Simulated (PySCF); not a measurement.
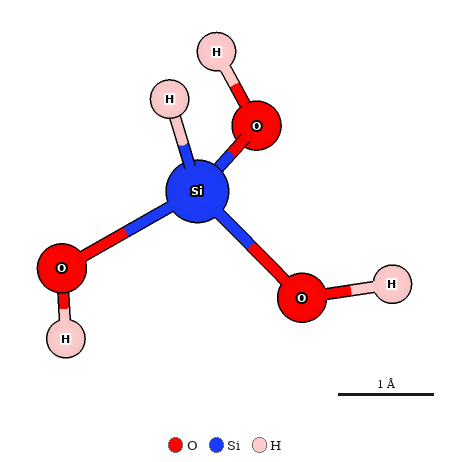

Fig. 1: The starting structure (ball-and-stick view, seen at a tilt).

# Geometry relaxation of SiH4O3 (charge +1) (part 1 of 4)

- system: SiH4O3, charge +1, multiplicity 2
- method: HF/6-31G*, UHF (PySCF 2.14.0)

The atoms were displaced at random from an optimised geometry. The geometry is that of the parent species in another charge or spin state.

**The input (run.py)**
```python
import numpy
from pyscf import gto, scf, symm
from pyscf.hessian import thermo
from pyscf.geomopt.geometric_solver import kernel as optimise

molecule = gto.M(
    atom='mol.xyz',
    basis='6-31g*',
    charge=1,
    max_memory=1860,
    verbose=3,
    spin=1,
)

hf = scf.UHF(molecule)
hf.conv_tol = 1e-10
hf = hf.newton()
converged, mol_eq = optimise(hf, maxsteps=80)
print('converged:', converged)
print(mol_eq.tostring())

hf.reset(mol_eq)
molecule = mol_eq
hf.kernel()
e_final = hf.e_tot
print(f'total energy: {e_final:.8f} hartree')
hess = hf.Hessian().kernel()
modes = thermo.harmonic_analysis(molecule, hess)
print('frequencies (1/cm)', numpy.round(modes['freq_wavenumber'], 1))
symm.geom.TOLERANCE = 1e-3  # for the symmetry number
th = thermo.thermo(hf, modes['freq_au'], 298.15, 101325)
thermo.dump_thermo(molecule, th)
```

**File mol.xyz**
```
8

O      0.030994     1.640471    -0.259351
Si    -0.156881     0.085255     0.285812
O      1.196333    -0.830892     0.189173
O     -1.219632    -0.635547    -0.720889
H      0.199905     1.739572    -1.147827
H     -0.632497     0.218334     1.643214
H      1.898404    -0.664059     0.806597
H     -1.166922    -1.606658    -0.870777
```

Machine: 1 thread of Arm Neoverse V1, 24 GiB of memory available, shared host.

Launch command:
```bash
OMP_NUM_THREADS=1 python run.py
```

**The program's output**
```
#|     Arguments passed to driver run_optimizer():      |#
customengine              <pyscf.geomopt.geometric_solver.PySCFEngine object>
maxiter                   80
----------------------------------------------------------
Custom engine selected.
Bonds will be generated from interatomic distances less than 1.20 times sum of covalent radii
24 internal coordinates being used (instead of 24 Cartesians)
Internal coordinate system (atoms numbered from 1):
Distance 1-2
Distance 1-5
Distance 2-3
Distance 2-4
Distance 2-6
Distance 3-7
Distance 4-8
Angle 2-1-5
Angle 1-2-3
Angle 1-2-4
Angle 1-2-6
Angle 3-2-4
Angle 3-2-6
Angle 4-2-6
Angle 2-3-7
Angle 2-4-8
Dihedral 5-1-2-3
Dihedral 5-1-2-4
Dihedral 5-1-2-6
Dihedral 1-2-3-7
Dihedral 4-2-3-7
Dihedral 6-2-3-7
Dihedral 1-2-4-8
Dihedral 3-2-4-8
Dihedral 6-2-4-8
Translation-X 1-8
Translation-Y 1-8
Translation-Z 1-8
Rotation-A 1-8
Rotation-B 1-8
Rotation-C 1-8
<class 'geometric.internal.Distance'> : 7
<class 'geometric.internal.Angle'> : 9
<class 'geometric.internal.Dihedral'> : 9
<class 'geometric.internal.TranslationX'> : 1
<class 'geometric.internal.TranslationY'> : 1
<class 'geometric.internal.TranslationZ'> : 1
<class 'geometric.internal.RotationA'> : 1
<class 'geometric.internal.RotationB'> : 1
<class 'geometric.internal.RotationC'> : 1
> ===== Optimization Info: ====
> Job type: Energy minimization
> Maximum number of optimization cycles: 80
> Initial / maximum trust radius (Angstrom): 0.100 / 0.300
> Convergence Criteria:
> Will converge when all 5 criteria are reached:
>  |Delta-E| < 1.00e-06
>  RMS-Grad  < 3.00e-04
>  Max-Grad  < 4.50e-04
>  RMS-Disp  < 1.20e-03
>  Max-Disp  < 1.80e-03
> === End Optimization Info ===

Geometry optimization cycle 1
Cartesian coordinates (Angstrom)
 Atom        New coordinates             dX        dY        dZ
   O   0.030994   1.640471  -0.259351    0.000000  0.000000  0.000000
  Si  -0.156881   0.085255   0.285812    0.000000  0.000000  0.000000
   O   1.196333  -0.830892   0.189173    0.000000  0.000000 -0.000000
   O  -1.219632  -0.635547  -0.720889    0.000000  0.000000  0.000000
   H   0.199905   1.739572  -1.147827    0.000000 -0.000000  0.000000
   H  -0.632497   0.218334   1.643214    0.000000  0.000000  0.000000
   H   1.898404  -0.664059   0.806597    0.000000  0.000000  0.000000
   H  -1.166922  -1.606658  -0.870777    0.000000  0.000000  0.000000

WARN: Mole.unit (angstrom) is changed to Bohr

WARN: HOMO -0.422960090912599 >= LUMO -0.422960090912599

converged SCF energy = -515.561698591998  <S^2> = 0.75810439  2S+1 = 2.008088
--------------- SecondOrderUHF_Scanner gradients ---------------
         x                y                z
0 O     0.0244715765     0.0557441393    -0.0501158641
1 Si    -0.1243857676    -0.1030057648    -0.0757434847
2 O     0.0353636170    -0.0032506351     0.0107514839
3 O     0.0644927216     0.0563198513     0.0568206961
4 H    -0.0145509548    -0.0178794637     0.0531262068
5 H     0.0170130379     0.0103460729     0.0018065054
6 H    -0.0052730438     0.0010722007    -0.0010594674
7 H     0.0028688132     0.0006535993     0.0044139240
----------------------------------------------
cycle 1: E = -515.561698592  dE = -515.562  norm(grad) = 0.231917
Step    0 : Gradient = 8.199e-02/1.784e-01 (rms/max) Energy = -515.5616985920
Hessian Eigenvalues: 2.30000e-02 2.30000e-02 2.30000e-02 ... 5.06113e-01 5.77468e-01 6.78388e-01

Geometry optimization cycle 2
Cartesian coordinates (Angstrom)
 Atom        New coordinates             dX        dY        dZ
   O   0.015756   1.660250  -0.280407   -0.015238  0.019779 -0.021056
  Si  -0.088054   0.183374   0.359972    0.068827  0.098119  0.074160
   O   1.153740  -0.818821   0.171953   -0.042593  0.012071 -0.017220
   O  -1.202939  -0.688102  -0.679464    0.016693 -0.052555  0.041425
   H   0.243106   1.828321  -1.191444    0.043201  0.088749 -0.043617
   H  -0.753583   0.190205   1.650945   -0.121086 -0.028129  0.007731
   H   1.917752  -0.751630   0.738868    0.019348 -0.087571 -0.067729
   H  -1.136072  -1.657121  -0.844471    0.030850 -0.050463  0.026306
converged SCF energy = -515.598692291301  <S^2> = 0.75670009  2S+1 = 2.0066889
--------------- SecondOrderUHF_Scanner gradients ---------------
         x                y                z
0 O     0.0064491473     0.0228447609    -0.0006439710
1 Si    -0.0380517780    -0.0424828840    -0.0259516255
2 O     0.0051781292    -0.0029405487    -0.0034417744
3 O     0.0303055491     0.0276540745     0.0269601015
4 H    -0.0023181897    -0.0038238650    -0.0034668240
5 H     0.0020580120     0.0015125734     0.0049801570
6 H    -0.0025645409     0.0032597339     0.0034217667
7 H    -0.0010563289    -0.0060238451    -0.0018578303
----------------------------------------------
cycle 2: E = -515.598692291  dE = -0.0369937  norm(grad) = 0.084146
Step    1 : Displace = 9.482e-02/1.409e-01 (rms/max) Trust = 1.000e-01 (=) Grad = 2.975e-02/6.266e-02 (rms/max) E (change) = -515.5986922913 (-3.699e-02) Quality = 1.268
Hessian Eigenvalues: 2.25151e-02 2.30000e-02 2.30194e-02 ... 5.07772e-01 5.77629e-01 7.10217e-01

Geometry optimization cycle 3
Cartesian coordinates (Angstrom)
 Atom        New coordinates             dX        dY        dZ
   O  -0.007851   1.651531  -0.285232   -0.023607 -0.008719 -0.004825
  Si  -0.066885   0.228516   0.384775    0.021169  0.045143  0.024803
   O   1.142584  -0.801513   0.184353   -0.011156  0.017309  0.012400
   O  -1.223490  -0.726914  -0.679652   -0.020551 -0.038812 -0.000188
   H   0.286014   1.878120  -1.165384    0.042908  0.049799  0.026060
   H  -0.814002   0.208144   1.615127   -0.060419  0.017938 -0.035818
   H   1.955481  -0.802629   0.683276    0.037729 -0.051000 -0.055592
   H  -1.122147  -1.688780  -0.811311    0.013926 -0.031658  0.033160
converged SCF energy = -515.606634633489  <S^2> = 0.75663217  2S+1 = 2.0066212
--------------- SecondOrderUHF_Scanner gradients ---------------
         x                y                z
0 O     0.0014209974    -0.0038756972     0.0100254448
1 Si    -0.0151721368    -0.0022671788    -0.0132311307
2 O     0.0004732209    -0.0020529780    -0.0038295677
3 O     0.0147594022     0.0090882344     0.0127425411
4 H    -0.0008703593    -0.0015751711    -0.0055429977
5 H     0.0004639458    -0.0000294043    -0.0017119166
6 H     0.0004119808     0.0009497344     0.0026490018
7 H    -0.0014870510    -0.0002375394    -0.0011013750
----------------------------------------------
cycle 3: E = -515.606634633  dE = -0.00794234  norm(grad) = 0.0325352
Step    2 : Displace = 5.692e-02/8.492e-02 (rms/max) Trust = 1.414e-01 (+) Grad = 1.150e-02/2.151e-02 (rms/max) E (change) = -515.6066346335 (-7.942e-03) Quality = 1.283
Hessian Eigenvalues: 1.98734e-02 2.30006e-02 2.30125e-02 ... 5.10551e-01 5.78046e-01 7.09512e-01

Geometry optimization cycle 4
Cartesian coordinates (Angstrom)
 Atom        New coordinates             dX        dY        dZ
   O  -0.021436   1.653012  -0.303410   -0.013585  0.001481 -0.018177
  Si  -0.062242   0.241510   0.394508    0.004643  0.012993  0.009734
   O   1.135276  -0.795732   0.200086   -0.007308  0.005781  0.015733
   O  -1.251398  -0.763315  -0.690376   -0.027908 -0.036401 -0.010724
   H   0.330226   1.935813  -1.141756    0.044212  0.057693  0.023628
   H  -0.837969   0.220473   1.611433   -0.023966  0.012329 -0.003695
   H   1.974969  -0.822978   0.647130    0.019488 -0.020349 -0.036146
   H  -1.117722  -1.722306  -0.791664    0.004424 -0.033527  0.019647
converged SCF energy = -515.608817617954  <S^2> = 0.75673965  2S+1 = 2.0067283
--------------- SecondOrderUHF_Scanner gradients ---------------
         x                y                z
0 O     0.0020233736    -0.0010777488     0.0030322668
1 Si    -0.0050580666    -0.0004875234    -0.0040379174
2 O     0.0010459457    -0.0006483681    -0.0014913837
3 O     0.0057415345     0.0015492073     0.0047960976
4 H    -0.0011930215     0.0004674143    -0.0026145929
5 H    -0.0013135125    -0.0005837115    -0.0001031683
6 H    -0.0002013539    -0.0002829391     0.0007540182
7 H    -0.0010448992     0.0010636692    -0.0003353203
----------------------------------------------
cycle 4: E = -515.608817618  dE = -0.00218298  norm(grad) = 0.0115005
Step    3 : Displace = 4.117e-02/7.519e-02 (rms/max) Trust = 2.000e-01 (+) Grad = 4.066e-03/7.640e-03 (rms/max) E (change) = -515.6088176180 (-2.183e-03) Quality = 1.301
Hessian Eigenvalues: 1.49222e-02 2.30025e-02 2.30181e-02 ... 5.09612e-01 5.78312e-01 7.06697e-01

Geometry optimization cycle 5
Cartesian coordinates (Angstrom)
 Atom        New coordinates             dX        dY        dZ
   O  -0.034108   1.646863  -0.312043   -0.012672 -0.006149 -0.008633
  Si  -0.064733   0.244316   0.399449   -0.002491  0.002806  0.004941
   O   1.128981  -0.791497   0.210243   -0.006294  0.004235  0.010157
   O  -1.273650  -0.781476  -0.701816   -0.022252 -0.018161 -0.011440
   H   0.364374   1.951486  -1.118870    0.034148  0.015673  0.022885
   H  -0.838775   0.233706   1.614574   -0.000806  0.013233  0.003141
   H   1.984489  -0.818090   0.624830    0.009521  0.004889 -0.022300
   H  -1.116876  -1.738832  -0.790415    0.000847 -0.016525  0.001249
converged SCF energy = -515.609329674866  <S^2> = 0.75683762  2S+1 = 2.006826
--------------- SecondOrderUHF_Scanner gradients ---------------
         x                y                z
0 O     0.0022495447    -0.0017888740     0.0011458121
1 Si    -0.0009654725     0.0004761377    -0.0007421712
2 O     0.0003296938     0.0011487804    -0.0001965604
3 O     0.0008768385     0.0001687390     0.0005831196
4 H    -0.0015143453     0.0004588961    -0.0005050072
5 H    -0.0003627450    -0.0000291575    -0.0005604006
6 H    -0.0003297583    -0.0004976357     0.0001516064
7 H    -0.0002837560     0.0000631139     0.0001236012
----------------------------------------------
cycle 5: E = -515.609329675  dE = -0.000512057  norm(grad) = 0.00419189
Step    4 : Displace = 2.352e-02/4.242e-02 (rms/max) Trust = 2.828e-01 (+) Grad = 1.482e-03/3.094e-03 (rms/max) E (change) = -515.6093296749 (-5.121e-04) Quality = 1.263
Hessian Eigenvalues: 9.85670e-03 2.30018e-02 2.30436e-02 ... 5.09908e-01 5.78430e-01 7.08935e-01

Geometry optimization cycle 6
Cartesian coordinates (Angstrom)
 Atom        New coordinates             dX        dY        dZ
   O  -0.044458   1.645545  -0.318639   -0.010350 -0.001318 -0.006596
  Si  -0.068992   0.246077   0.402150   -0.004259  0.001761  0.002700
   O   1.123151  -0.790811   0.214057   -0.005831  0.000686  0.003814
   O  -1.284404  -0.789911  -0.704484   -0.010754 -0.008435 -0.002668
   H   0.388668   1.952363  -1.106115    0.024293  0.000877  0.012756
   H  -0.837563   0.238257   1.621325    0.001212  0.004552  0.006751
   H   1.987335  -0.810097   0.610811    0.002846  0.007993 -0.014019
   H  -1.114033  -1.744948  -0.793152    0.002843 -0.006116 -0.002737
converged SCF energy = -515.609458073992  <S^2> = 0.75687748  2S+1 = 2.0068657
--------------- SecondOrderUHF_Scanner gradients ---------------
         x                y                z
0 O     0.0019828350    -0.0006354253    -0.0000356230
1 Si     0.0003377104     0.0002766753     0.0004294418
2 O     0.0000494459     0.0011566515     0.0001359637
3 O    -0.0006586289    -0.0005983260    -0.0010084795
4 H    -0.0013749542     0.0003546345     0.0001120046
5 H    -0.0001106623     0.0000095853     0.0000025131
6 H    -0.0001666697    -0.0004773086     0.0000675819
7 H    -0.0000590763    -0.0000864867     0.0002965973
----------------------------------------------
cycle 6: E = -515.609458074  dE = -0.000128399  norm(grad) = 0.00320617
Step    5 : Displace = 1.397e-02/2.675e-02 (rms/max) Trust = 3.000e-01 (+) Grad = 1.134e-03/2.082e-03 (rms/max) E (change) = -515.6094580740 (-1.284e-04) Quality = 1.408
Hessian Eigenvalues: 5.49934e-03 2.30041e-02 2.30701e-02 ... 5.10756e-01 5.78337e-01 7.11265e-01

Geometry optimization cycle 7
Cartesian coordinates (Angstrom)
 Atom        New coordinates             dX        dY        dZ
   O  -0.056509   1.643254  -0.324855   -0.012051 -0.002292 -0.006216
  Si  -0.074745   0.246792   0.404844   -0.005753  0.000716  0.002695
   O   1.117377  -0.790680   0.215534   -0.005773  0.000130  0.001478
   O  -1.293633  -0.795264  -0.702037   -0.009229 -0.005353  0.002446
   H   0.416260   1.944372  -1.091899    0.027592 -0.007992  0.014215
   H  -0.837461   0.241391   1.627483    0.000102  0.003134  0.006158
   H   1.989392  -0.796121   0.595531    0.002057  0.013976 -0.015280
   H  -1.110978  -1.747267  -0.798649    0.003055 -0.002319 -0.005497
converged SCF energy = -515.60954523003  <S^2> = 0.75689695  2S+1 = 2.0068851
--------------- SecondOrderUHF_Scanner gradients ---------------
         x                y                z
0 O     0.0010387694    -0.0000725069    -0.0001588111
1 Si     0.0009151560     0.0006111896     0.0010583735
2 O    -0.0000060085     0.0006159636     0.0001551619
3 O    -0.0012781550    -0.0009167858    -0.0018076999
4 H    -0.0008161114     0.0001082899     0.0001776337
5 H     0.0001928466     0.0000768447     0.0001532093
6 H    -0.0000821409    -0.0002794618     0.0000446105
7 H     0.0000356439    -0.0001435332     0.0003775219
----------------------------------------------
cycle 7: E = -515.60954523  dE = -8.7156e-05  norm(grad) = 0.00325781
Step    6 : Displace = 1.554e-02/3.140e-02 (rms/max) Trust = 3.000e-01 (=) Grad = 1.152e-03/2.396e-03 (rms/max) E (change) = -515.6095452300 (-8.716e-05) Quality = 1.403
Hessian Eigenvalues: 3.92153e-03 2.29986e-02 2.30376e-02 ... 5.10639e-01 5.78329e-01 7.08530e-01

Geometry optimization cycle 8
Cartesian coordinates (Angstrom)
 Atom        New coordinates             dX        dY        dZ
   O  -0.066100   1.640718  -0.330422   -0.009592 -0.002536 -0.005567
  Si  -0.080342   0.246071   0.406319   -0.005597 -0.000721  0.001474
   O   1.113298  -0.790849   0.215049   -0.004080 -0.000169 -0.000485
   O  -1.300105  -0.797489  -0.694139   -0.006472 -0.002225  0.007898
   H   0.440333   1.933257  -1.079886    0.024074 -0.011114  0.012013
   H  -0.839494   0.241738   1.631249   -0.002033  0.000347  0.003766
   H   1.990702  -0.780766   0.582836    0.001310  0.015356 -0.012695
   H  -1.108588  -1.746205  -0.805054    0.002390  0.001062 -0.006405
converged SCF energy = -515.609600559398  <S^2> = 0.75689251  2S+1 = 2.0068807
--------------- SecondOrderUHF_Scanner gradients ---------------
         x                y                z
0 O    -0.0000150243     0.0005007105    -0.0000258945
1 Si     0.0009811126     0.0006085778     0.0011043292
2 O    -0.0000503640    -0.0000822466    -0.0000634685
3 O    -0.0009990539    -0.0008130274    -0.0016894382
4 H    -0.0001394543    -0.0001638893     0.0000128284
5 H     0.0002412604     0.0000682589     0.0002136834
6 H    -0.0000000119    -0.0000035256     0.0000893358
7 H    -0.0000184646    -0.0001148582     0.0003586244
----------------------------------------------
cycle 8: E = -515.609600559  dE = -5.53294e-05  norm(grad) = 0.00276331
Step    7 : Displace = 1.413e-02/2.866e-02 (rms/max) Trust = 3.000e-01 (=) Grad = 9.770e-04/2.124e-03 (rms/max) E (change) = -515.6096005594 (-5.533e-05) Quality = 1.352
Hessian Eigenvalues: 3.60299e-03 2.19019e-02 2.30090e-02 ... 5.10042e-01 5.78421e-01 7.08530e-01

Geometry optimization cycle 9
Cartesian coordinates (Angstrom)
 Atom        New coordinates             dX        dY        dZ
   O  -0.070143   1.638135  -0.333812   -0.004043 -0.002583 -0.003390
  Si  -0.083713   0.244429   0.406446   -0.003371 -0.001642  0.000127
   O   1.112110  -0.790920   0.214375   -0.001188 -0.000071 -0.000675
   O  -1.303470  -0.797223  -0.684492   -0.003365  0.000265  0.009647
   H   0.452649   1.925823  -1.074403    0.012316 -0.007434  0.005483
   H  -0.842349   0.240391   1.631687   -0.002855 -0.001347  0.000438
   H   1.991714  -0.771060   0.576727    0.001012  0.009706 -0.006109
   H  -1.107094  -1.743099  -0.810575    0.001494  0.003106 -0.005521
converged SCF energy = -515.609629763491  <S^2> = 0.7568758  2S+1 = 2.006864
--------------- SecondOrderUHF_Scanner gradients ---------------
         x                y                z
0 O    -0.0005403337     0.0006486233     0.0001902539
1 Si     0.0005693093     0.0003841854     0.0007267626
2 O    -0.0000230719    -0.0004399366    -0.0002622681
3 O    -0.0003161420    -0.0004159450    -0.0010206418
4 H     0.0002584943    -0.0002844570    -0.0001683415
5 H     0.0001415127     0.0000077431     0.0001147590
6 H     0.0000349955     0.0001668705     0.0001195796
7 H    -0.0001247641    -0.0000670837     0.0002998963
```

Run time: the PySCF run behind this (8 atoms in its input) took 3 min of wall time on one thread of Arm Neoverse V1. The machine was shared with other jobs, which can slow a run.
